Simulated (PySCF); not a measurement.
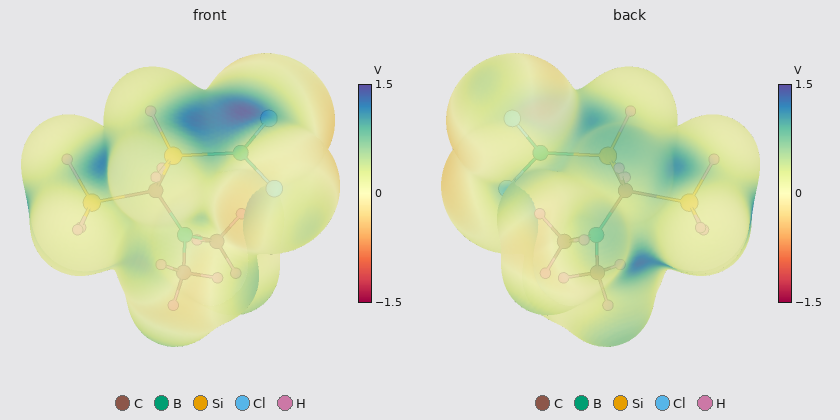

Figure 1: C3H12B2Cl2Si2. The electrostatic potential painted on the density surface at 0.002 e/bohr³, seen from the front and from behind; red is negative and blue positive.

Geometry: GFN2-xTB.

Theory: PBE0/pcSseg-1, SCF density, gas phase, non-relativistic (PySCF).

| atom | x (Å) | y (Å) | z (Å) |
| --- | --- | --- | --- |
| C | -1.4098 | -0.4080 | 1.2730 |
| B | -0.6734 | -0.5983 | -0.1081 |
| C | -0.7787 | -1.9789 | -0.8735 |
| C | 0.1857 | 0.5523 | -0.7277 |
| Si | -0.8607 | 2.0822 | -1.1827 |
| Si | 1.6541 | 1.0078 | 0.4183 |
| B | 2.4837 | -0.7253 | 0.9245 |
| Cl | 3.4398 | -1.6318 | -0.1873 |
| Cl | 2.1475 | -1.4867 | 2.4307 |
| H | -2.4829 | -0.5679 | 1.1706 |
| H | -1.0687 | -1.1528 | 1.9922 |
| H | -1.2643 | 0.5716 | 1.7217 |
| H | 0.2111 | -2.4170 | -1.0093 |
| H | -1.3976 | -2.7209 | -0.3736 |
| H | -1.1792 | -1.8393 | -1.8778 |
| H | 0.6441 | 0.2194 | -1.6662 |
| H | -0.0044 | 3.0593 | -1.8607 |
| H | -1.4621 | 2.7004 | -0.0013 |
| H | -1.9309 | 1.6717 | -2.1017 |
| H | 1.1882 | 1.7778 | 1.5816 |
| H | 2.5494 | 1.9015 | -0.3359 |

> Which sites attract a positive test charge, and which a negative one?

A positive charge is drawn to the negative regions and a negative charge to the positive ones. The most negative region (about −0.3 V) lies over Cl8 and Cl9, the most positive (about +1.3 V) over B7. Cl8 shows a σ-hole: about +0.4 V at the tip opposite its bond, against about 0.0 V on its flanks. Cl9 shows a σ-hole: about +0.4 V at the tip opposite its bond, against about 0.0 V on its flanks.

Cost: the PBE0/pcSseg-1 NMR shielding run behind this (21 atoms in its input) took 1.9 min (wall time) on one thread of Arm Neoverse N1, with a peak memory of 1.1 GiB. The host was shared with other jobs.
